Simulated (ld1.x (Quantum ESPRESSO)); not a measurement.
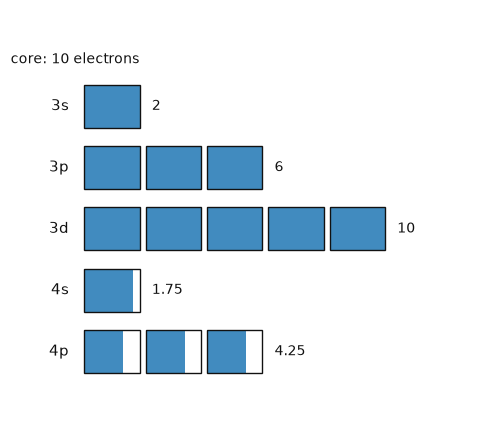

The valence shells of the reference configuration: a box for each of the 2l + 1 orbitals, shaded by the share of the shell that is filled, with the electron count at the right.

# Run report: Se, pseudopotential generation (part 1 of 2)

Selenium (Se, Z = 34), core [Ne], reference valence 3s2 3p6 3d10 4s1.75 4p4.25, valence charge 24. Computed at this level: TM potential, LDA (PZ), scalar-relativistic, made with ld1.x (Quantum ESPRESSO) 7.5.

## The input
```
 &input
   title='Se', zed=34., rel=1, dft='PZ', iswitch=3,
   config='[Ar] 3d10 4s1.75 4p4.25',
   nld=3, rlderiv=1.30, eminld=-18.0, emaxld=5.0, deld=0.04
 /
 &inputp
   pseudotype=2, tm=.true., lloc=1,
   nlcc=.true., rcore=0.40,
   file_pseudopw='Se.UPF', file_wfcaegen='ae.wfc', file_wfcncgen='nc.wfc', file_beta='beta', file_chi='chi'
 /
3
3S  1  0   2.00   0.00  0.60  0.60  0.0
3D  3  2  10.00   0.00  1.20  1.20  0.0
3P  2  1   6.00   0.00  0.80  0.80  0.0
 &test
   configts(1)='3s2 3p6 3d10 4s1.75 4p4.25'
 /
```

## Input of the test run
```
 &input
   title='Se', zed=34., rel=1, dft='PZ', iswitch=2,
   config='[Ar] 3d10 4s1.75 4p4.25'
 /
 &test
   file_pseudo='Se.UPF', nconf=10,
   configts(1)='3s2 3p6 3d10 4s1.75 4p4.25',
   configts(2)='3s2 3p6 3d10 4s2 4p4',
   configts(3)='3s2 3p6 3d10 4s2 4p3',
   configts(4)='3s2 3p6 3d10 4s2 4p2',
   configts(5)='3s2 3p6 3d10 4s1 4p5',
   configts(6)='3s2 3p6 3d10 4s2 4p0',
   configts(7)='3s2 3p6 3d10 4s0 4p6',
   configts(8)='3s2 3p6 3d10 4s2 4p1',
   configts(9)='3s2 3p6 3d10 4s1.75 4p4.25', lsdts(9)=1,
   configts(10)='3s2 3p6 3d10 4s2 4p4', lsdts(10)=1
 /
```

Launched with:
```bash
ld1.x < Se.in > Se.out
```

## Log
```
     Program LD1 v.7.5
     --------------------------- All-electron run ----------------------------

     Se
     scalar relativistic calculation

     atomic number is 34.00
     dft =PZ   lsd =0 sic =0 latt =0  beta=0.20 tr2=1.0E-14
     Exchange-correlation= PZ
                           (   1   1   0   0   0   0   0)
     mesh =1211 r(mesh) =  99.34906 a.u. xmin = -7.00 dx = 0.01250
     1 Ry =  13.60569312 eV, c = 137.03599908

     n l     nl                  e(Ry)          e(Ha)          e(eV)
     1 0     1S 1( 2.00)      -917.5641      -458.7821    -12484.0957
     2 0     2S 1( 2.00)      -117.9742       -58.9871     -1605.1205
     2 1     2P 1( 6.00)      -103.8779       -51.9390     -1413.3312
     3 0     3S 1( 2.00)       -15.6608        -7.8304      -213.0754
     3 1     3P 1( 6.00)       -11.2534        -5.6267      -153.1105
     3 2     3D 1(10.00)        -3.9532        -1.9766       -53.7867
     4 0     4S 1( 1.75)        -1.3009        -0.6504       -17.6995
     4 1     4P 1( 4.25)        -0.5010        -0.2505        -6.8165

     final scf error:  2.4E-15 reached in  29 iterations

     Etot =   -4853.374592 Ry,   -2426.687296 Ha,  -66033.525313 eV

     Ekin =    4950.777295 Ry,    2475.388647 Ha,   67358.756594 eV
     Encl =  -11706.213702 Ry,   -5853.106851 Ha, -159271.151264 eV
     Eh   =    2071.185325 Ry,    1035.592663 Ha,   28179.911933 eV
     Exc  =    -169.123510 Ry,     -84.561755 Ha,   -2301.042576 eV

     normalization and overlap integrals

     s(1S/1S) =  1.000000  <r> =   0.0441  <r2> =    0.0026  r(max) =   0.0287
     s(2S/2S) =  1.000000  <r> =   0.1962  <r2> =    0.0454  r(max) =   0.1651
     s(2P/2P) =  1.000000  <r> =   0.1713  <r2> =    0.0359  r(max) =   0.1318
     s(3S/3S) =  1.000000  <r> =   0.5752  <r2> =    0.3811  r(max) =   0.5021
     s(3P/3P) =  1.000000  <r> =   0.5904  <r2> =    0.4092  r(max) =   0.5021
     s(3D/3D) =  1.000000  <r> =   0.6309  <r2> =    0.4983  r(max) =   0.4487
     s(4S/4S) =  1.000000  <r> =   1.7844  <r2> =    3.6651  r(max) =   1.5085
     s(4P/4P) =  1.000000  <r> =   2.2842  <r2> =    6.1737  r(max) =   1.7970

     ------------------------ End of All-electron run ------------------------

     --------------------- Generating NC pseudopotential ---------------------

      Generating local pot.: lloc=1, matching radius rcloc =   0.8000

      Computing core charge for nlcc:

       r > 0.40 : true rho core
       r < 0.40 : rho core = a sin(br)/r    a=  15.95  b=   6.71

      Integrated core pseudo-charge :   7.04

      Wfc   3S  rcut= 0.606  Using Troullier-Martins method

      Wfc   3D  rcut= 1.190  Using Troullier-Martins method

     ------------------- End of pseudopotential generation -------------------

     --------------------------- All-electron run ----------------------------

     Se
     scalar relativistic calculation

     atomic number is 34.00
     dft =PZ   lsd =0 sic =0 latt =0  beta=0.20 tr2=1.0E-14
     Exchange-correlation= PZ
                           (   1   1   0   0   0   0   0)
     mesh =1211 r(mesh) =  99.34906 a.u. xmin = -7.00 dx = 0.01250
     1 Ry =  13.60569312 eV, c = 137.03599908

     n l     nl                  e(Ry)          e(Ha)          e(eV)
     1 0     1S 1( 2.00)      -917.5641      -458.7821    -12484.0957
     2 0     2S 1( 2.00)      -117.9742       -58.9871     -1605.1205
     2 1     2P 1( 6.00)      -103.8779       -51.9390     -1413.3312
     3 0     3S 1( 2.00)       -15.6608        -7.8304      -213.0754
     3 1     3P 1( 6.00)       -11.2534        -5.6267      -153.1105
     3 2     3D 1(10.00)        -3.9532        -1.9766       -53.7867
     4 0     4S 1( 1.75)        -1.3009        -0.6504       -17.6995
     4 1     4P 1( 4.25)        -0.5010        -0.2505        -6.8165

     final scf error:  2.4E-15 reached in  29 iterations

     Etot =   -4853.374592 Ry,   -2426.687296 Ha,  -66033.525313 eV

     Ekin =    4950.777295 Ry,    2475.388647 Ha,   67358.756594 eV
     Encl =  -11706.213702 Ry,   -5853.106851 Ha, -159271.151264 eV
     Eh   =    2071.185325 Ry,    1035.592663 Ha,   28179.911933 eV
     Exc  =    -169.123510 Ry,     -84.561755 Ha,   -2301.042576 eV

     normalization and overlap integrals

     s(1S/1S) =  1.000000  <r> =   0.0441  <r2> =    0.0026  r(max) =   0.0287
     s(2S/2S) =  1.000000  <r> =   0.1962  <r2> =    0.0454  r(max) =   0.1651
     s(2P/2P) =  1.000000  <r> =   0.1713  <r2> =    0.0359  r(max) =   0.1318
     s(3S/3S) =  1.000000  <r> =   0.5752  <r2> =    0.3811  r(max) =   0.5021
     s(3P/3P) =  1.000000  <r> =   0.5904  <r2> =    0.4092  r(max) =   0.5021
     s(3D/3D) =  1.000000  <r> =   0.6309  <r2> =    0.4983  r(max) =   0.4487
     s(4S/4S) =  1.000000  <r> =   1.7844  <r2> =    3.6651  r(max) =   1.5085
     s(4P/4P) =  1.000000  <r> =   2.2842  <r2> =    6.1737  r(max) =   1.7970

     ------------------------ End of All-electron run ------------------------

     Computing logarithmic derivative in   1.30657
     Computing logarithmic derivative in   1.30657
     Computing the partial wave expansion
     R is outside the sphere for l=    0 j= 0.00
       no projector for channel:   1
     R is outside the sphere for l=    2 j= 0.00

     ---------------------- Testing the pseudopotential ----------------------

     Se
     scalar relativistic calculation

     atomic number is 34.00   valence charge is 24.00
     dft =PZ   lsd =0 sic =0 latt =0  beta=0.20 tr2=1.0E-14
     mesh =1211 r(mesh) =  99.34906 xmin = -7.00 dx = 0.01250

     n l     nl             e AE (Ry)        e PS (Ry)    De AE-PS (Ry)
     1 0     3S   1( 2.00)      -15.66075      -15.66145        0.00069
     2 1     3P   1( 6.00)      -11.25341      -11.25356        0.00015
     3 2     3D   1(10.00)       -3.95325       -3.95326        0.00001
     2 0     4S   1( 1.75)       -1.30089       -1.33091        0.03002  !
     3 1     4P   1( 4.25)       -0.50101       -0.50907        0.00806  !

     eps = 1.3E-15  iter = 19

     Etot =   -4853.374592 Ry,   -2426.687296 Ha,  -66033.525313 eV
     Etotps =  -733.941945 Ry,    -366.970972 Ha,   -9985.788869 eV

     Ekin =     400.648684 Ry,     200.324342 Ha,    5451.103050 eV
     Encl =   -1604.775188 Ry,    -802.387594 Ha,  -21834.078740 eV
     Ehrt =     599.977967 Ry,     299.988983 Ha,    8163.116096 eV
     Ecxc =     -66.428321 Ry,     -33.214160 Ha,    -903.803344 eV
     (Ecc =      -6.494147 Ry,      -3.247074 Ha,     -88.357374 eV)
     Epseu=     -63.365087 Ry,     -31.682544 Ha,    -862.125931 eV

     ---------------------- End of pseudopotential test ----------------------
```

## Output of the test run (extracts)
```
     ---------------------- Testing the pseudopotential ----------------------

     Se
     scalar relativistic calculation

     atomic number is 34.00   valence charge is 24.00
     dft =PZ   lsd =0 sic =0 latt =0  beta=0.20 tr2=1.0E-14
     mesh =1211 r(mesh) =  99.34906 xmin = -7.00 dx = 0.01250

     n l     nl             e AE (Ry)        e PS (Ry)    De AE-PS (Ry)
     1 0     3S   1( 2.00)      -15.66075      -15.66145        0.00069
     2 1     3P   1( 6.00)      -11.25341      -11.25356        0.00015
     3 2     3D   1(10.00)       -3.95325       -3.95326        0.00001
     2 0     4S   1( 1.75)       -1.30089       -1.33091        0.03002  !
     3 1     4P   1( 4.25)       -0.50101       -0.50907        0.00806  !

     eps = 1.2E-15  iter = 19

     Etot =   -4853.374592 Ry,   -2426.687296 Ha,  -66033.525313 eV
     Etotps =  -733.941945 Ry,    -366.970972 Ha,   -9985.788869 eV

     Ekin =     400.648684 Ry,     200.324342 Ha,    5451.103050 eV
     Encl =   -1604.775188 Ry,    -802.387594 Ha,  -21834.078740 eV
     Ehrt =     599.977967 Ry,     299.988983 Ha,    8163.116096 eV
     Ecxc =     -66.428321 Ry,     -33.214160 Ha,    -903.803344 eV
     (Ecc =      -6.494147 Ry,      -3.247074 Ha,     -88.357374 eV)
     Epseu=     -63.365087 Ry,     -31.682544 Ha,    -862.125931 eV

     ---------------------- End of pseudopotential test ----------------------

     ---------------------- Testing the pseudopotential ----------------------

     Se
     scalar relativistic calculation

     atomic number is 34.00   valence charge is 24.00
     dft =PZ   lsd =0 sic =0 latt =0  beta=0.20 tr2=1.0E-14
     mesh =1211 r(mesh) =  99.34906 xmin = -7.00 dx = 0.01250

     n l     nl             e AE (Ry)        e PS (Ry)    De AE-PS (Ry)
     1 0     3S   1( 2.00)      -15.63060      -15.63065        0.00005
     2 1     3P   1( 6.00)      -11.22342      -11.22289       -0.00053
     3 2     3D   1(10.00)       -3.92386       -3.92325       -0.00061
     2 0     4S   1( 2.00)       -1.28516       -1.31495        0.02979  !
     3 1     4P   1( 4.00)       -0.48956       -0.49787        0.00831  !

     eps = 1.9E-15  iter = 19

     Etot =   -4853.574020 Ry,   -2426.787010 Ha,  -66036.238661 eV
     Etotps =  -734.146799 Ry,    -367.073400 Ha,   -9988.576060 eV
     dEtot_ae =      -0.199427 Ry
     dEtot_ps =      -0.204855 Ry,   Delta E=       0.005427 Ry

     Ekin =     400.389154 Ry,     200.194577 Ha,    5447.571959 eV
     Encl =   -1605.522658 Ry,    -802.761329 Ha,  -21844.248590 eV
     Ehrt =     600.607815 Ry,     300.303908 Ha,    8171.685623 eV
     Ecxc =     -66.459011 Ry,     -33.229505 Ha,    -904.220903 eV
     (Ecc =      -6.494147 Ry,      -3.247074 Ha,     -88.357374 eV)
     Epseu=     -63.162100 Ry,     -31.581050 Ha,    -859.364148 eV

     ---------------------- End of pseudopotential test ----------------------

     ---------------------- Testing the pseudopotential ----------------------

     Se
     scalar relativistic calculation

     atomic number is 34.00   valence charge is 24.00
     dft =PZ   lsd =0 sic =0 latt =0  beta=0.20 tr2=1.0E-14
     mesh =1211 r(mesh) =  99.34906 xmin = -7.00 dx = 0.01250

     n l     nl             e AE (Ry)        e PS (Ry)    De AE-PS (Ry)
     1 0     3S   1( 2.00)      -16.40388      -16.42213        0.01825  !
     2 1     3P   1( 6.00)      -11.99651      -12.01411        0.01760  !
     3 2     3D   1(10.00)       -4.69541       -4.71251        0.01710  !
     2 0     4S   1( 2.00)       -1.99043       -2.04172        0.05129  !
     3 1     4P   1( 3.00)       -1.14576       -1.17687        0.03111  !

     eps = 1.6E-15  iter = 16

     Etot =   -4852.764894 Ry,   -2426.382447 Ha,  -66025.229941 eV
     Etotps =  -733.318065 Ry,    -366.659032 Ha,   -9977.300551 eV
     dEtot_ae =       0.609699 Ry
     dEtot_ps =       0.623880 Ry,   Delta E=      -0.014181 Ry

     Ekin =     399.700665 Ry,     199.850332 Ha,    5438.204584 eV
     Encl =   -1586.594964 Ry,    -793.297482 Ha,  -21586.724193 eV
     Ehrt =     582.447365 Ry,     291.223683 Ha,    7924.600111 eV
     Ecxc =     -65.696381 Ry,     -32.848191 Ha,    -893.844805 eV
     (Ecc =      -6.494147 Ry,      -3.247074 Ha,     -88.357374 eV)
     Epseu=     -63.174749 Ry,     -31.587375 Ha,    -859.536248 eV

     ---------------------- End of pseudopotential test ----------------------

     ---------------------- Testing the pseudopotential ----------------------

     Se
     scalar relativistic calculation

     atomic number is 34.00   valence charge is 24.00
     dft =PZ   lsd =0 sic =0 latt =0  beta=0.20 tr2=1.0E-14
     mesh =1211 r(mesh) =  99.34906 xmin = -7.00 dx = 0.01250

     n l     nl             e AE (Ry)        e PS (Ry)    De AE-PS (Ry)
     1 0     3S   1( 2.00)      -17.30577      -17.34042        0.03464  !
     2 1     3P   1( 6.00)      -12.89795      -12.93186        0.03391  !
     3 2     3D   1(10.00)       -5.59388       -5.62661        0.03272  !
     2 0     4S   1( 2.00)       -2.78636       -2.86188        0.07552  !
     3 1     4P   1( 2.00)       -1.88946       -1.94655        0.05709  !

     eps = 6.6E-15  iter = 12

     Etot =   -4851.253885 Ry,   -2425.626942 Ha,  -66004.671617 eV
     Etotps =  -731.763053 Ry,    -365.881526 Ha,   -9956.143534 eV
     dEtot_ae =       2.120708 Ry
     dEtot_ps =       2.178892 Ry,   Delta E=      -0.058184 Ry

     Ekin =     398.587046 Ry,     199.293523 Ha,    5423.053037 eV
     Encl =   -1564.584948 Ry,    -782.292474 Ha,  -21287.262671 eV
     Ehrt =     562.274596 Ry,     281.137298 Ha,    7650.135609 eV
     Ecxc =     -64.797726 Ry,     -32.398863 Ha,    -881.617981 eV
     (Ecc =      -6.494147 Ry,      -3.247074 Ha,     -88.357374 eV)
     Epseu=     -63.242021 Ry,     -31.621010 Ha,    -860.451529 eV

     ---------------------- End of pseudopotential test ----------------------

     ---------------------- Testing the pseudopotential ----------------------

     Se
     scalar relativistic calculation

     atomic number is 34.00   valence charge is 24.00
     dft =PZ   lsd =0 sic =0 latt =0  beta=0.20 tr2=1.0E-14
     mesh =1211 r(mesh) =  99.34906 xmin = -7.00 dx = 0.01250

     n l     nl             e AE (Ry)        e PS (Ry)    De AE-PS (Ry)
     1 0     3S   1( 2.00)      -15.74894      -15.75169        0.00275
     2 1     3P   1( 6.00)      -11.34112      -11.34341        0.00229
     3 2     3D   1(10.00)       -4.03916       -4.04114        0.00198
     2 0     4S   1( 1.00)       -1.34637       -1.37713        0.03076  !
     3 1     4P   1( 5.00)       -0.53416       -0.54158        0.00741  !

     eps = 9.0E-15  iter = 18

     Etot =   -4852.770045 Ry,   -2426.385023 Ha,  -66025.300033 eV
     Etotps =  -733.320373 Ry,    -366.660186 Ha,   -9977.331956 eV
     dEtot_ae =       0.604547 Ry
     dEtot_ps =       0.621572 Ry,   Delta E=      -0.017025 Ry

     Ekin =     401.451748 Ry,     200.725874 Ha,    5462.029283 eV
     Encl =   -1602.583602 Ry,    -801.291801 Ha,  -21804.260693 eV
     Ehrt =     598.142379 Ry,     299.071190 Ha,    8138.141658 eV
     Ecxc =     -66.340274 Ry,     -33.170137 Ha,    -902.605410 eV
     (Ecc =      -6.494147 Ry,      -3.247074 Ha,     -88.357374 eV)
     Epseu=     -63.990624 Ry,     -31.995312 Ha,    -870.636793 eV

     ---------------------- End of pseudopotential test ----------------------

     ---------------------- Testing the pseudopotential ----------------------

     Se
     scalar relativistic calculation

     atomic number is 34.00   valence charge is 24.00
     dft =PZ   lsd =0 sic =0 latt =0  beta=0.20 tr2=1.0E-14
     mesh =1211 r(mesh) =  99.34906 xmin = -7.00 dx = 0.01250

     n l     nl             e AE (Ry)        e PS (Ry)    De AE-PS (Ry)
     1 0     3S   1( 2.00)      -19.41655      -19.48198        0.06542  !
     2 1     3P   1( 6.00)      -15.00681      -15.07134        0.06453  !
     3 2     3D   1(10.00)       -7.69183       -7.75301        0.06118  !
     2 0     4S   1( 2.00)       -4.57100       -4.71424        0.14324  !
     3 1     4P   1( 0.00)       -3.56511       -3.69635        0.13124  !

     eps = 9.4E-15  iter = 12

     Etot =   -4845.834963 Ry,   -2422.917482 Ha,  -65930.943435 eV
     Etotps =  -726.162403 Ry,    -363.081201 Ha,   -9879.942809 eV
     dEtot_ae =       7.539629 Ry
     dEtot_ps =       7.779542 Ry,   Delta E=      -0.239913 Ry

     Ekin =     395.010346 Ry,     197.505173 Ha,    5374.389542 eV
     Encl =   -1513.059217 Ry,    -756.529609 Ha,  -20586.219387 eV
     Ehrt =     518.195661 Ry,     259.097831 Ha,    7050.411143 eV
     Ecxc =     -62.725804 Ry,     -31.362902 Ha,    -853.428046 eV
     (Ecc =      -6.494147 Ry,      -3.247074 Ha,     -88.357374 eV)
     Epseu=     -63.583388 Ry,     -31.791694 Ha,    -865.096062 eV

     ---------------------- End of pseudopotential test ----------------------

     ---------------------- Testing the pseudopotential ----------------------

     Se
     scalar relativistic calculation

     atomic number is 34.00   valence charge is 24.00
     dft =PZ   lsd =0 sic =0 latt =0  beta=0.20 tr2=1.0E-14
     mesh =1211 r(mesh) =  99.34906 xmin = -7.00 dx = 0.01250

     n l     nl             e AE (Ry)        e PS (Ry)    De AE-PS (Ry)
     1 0     3S   1( 2.00)      -15.86190      -15.86760        0.00570  !
     2 1     3P   1( 6.00)      -11.45343      -11.45878        0.00535  !
     3 2     3D   1(10.00)       -4.14910       -4.15390        0.00480
     2 0     4S   1( 0.00)       -1.40355       -1.43538        0.03183  !
     3 1     4P   1( 6.00)       -0.57600       -0.58274        0.00674  !

     eps = 9.2E-15  iter = 17

     Etot =   -4851.950121 Ry,   -2425.975061 Ha,  -66014.144401 eV
     Etotps =  -732.476183 Ry,    -366.238091 Ha,   -9965.846164 eV
     dEtot_ae =       1.424471 Ry
     dEtot_ps =       1.465762 Ry,   Delta E=      -0.041291 Ry

     Ekin =     402.576544 Ry,     201.288272 Ha,    5477.332919 eV
     Encl =   -1599.765988 Ry,    -799.882994 Ha,  -21765.925105 eV
     Ehrt =     595.806058 Ry,     297.903029 Ha,    8106.354388 eV
     Ecxc =     -66.231334 Ry,     -33.115667 Ha,    -901.123205 eV
     (Ecc =      -6.494147 Ry,      -3.247074 Ha,     -88.357374 eV)
     Epseu=     -64.861463 Ry,     -32.430731 Ha,    -882.485160 eV

     ---------------------- End of pseudopotential test ----------------------

     ---------------------- Testing the pseudopotential ----------------------

     Se
     scalar relativistic calculation

     atomic number is 34.00   valence charge is 24.00
     dft =PZ   lsd =0 sic =0 latt =0  beta=0.20 tr2=1.0E-14
     mesh =1211 r(mesh) =  99.34906 xmin = -7.00 dx = 0.01250

     n l     nl             e AE (Ry)        e PS (Ry)    De AE-PS (Ry)
     1 0     3S   1( 2.00)      -18.31447      -18.36455        0.05008  !
     2 1     3P   1( 6.00)      -13.90587      -13.95514        0.04926  !
     3 2     3D   1(10.00)       -6.59723       -6.64435        0.04712  !
     2 0     4S   1( 2.00)       -3.65173       -3.75644        0.10471  !
     3 1     4P   1( 1.00)       -2.70115       -2.78982        0.08867  !

     eps = 5.5E-15  iter = 12

     Etot =   -4848.963964 Ry,   -2424.481982 Ha,  -65973.515664 eV
     Etotps =  -729.400535 Ry,    -364.700268 Ha,   -9923.999845 eV
     dEtot_ae =       4.410628 Ry
     dEtot_ps =       4.541409 Ry,   Delta E=      -0.130782 Ry

     Ekin =     397.030969 Ry,     198.515485 Ha,    5401.881526 eV
     Encl =   -1539.977417 Ry,    -769.988709 Ha,  -20952.460154 eV
     Ehrt =     540.721225 Ry,     270.360613 Ha,    7356.887053 eV
     Ecxc =     -63.799300 Ry,     -31.899650 Ha,    -868.033696 eV
     (Ecc =      -6.494147 Ry,      -3.247074 Ha,     -88.357374 eV)
     Epseu=     -63.376012 Ry,     -31.688006 Ha,    -862.274574 eV

     ---------------------- End of pseudopotential test ----------------------
```

(Continued in part 2.) Outcome of the run: generated; the pseudo-atom misses its reference levels by up to 0.41 eV (4s, which has no pseudo-wave of its own).

The run behind this took 1.4 s of wall time on one thread (processor not recorded).
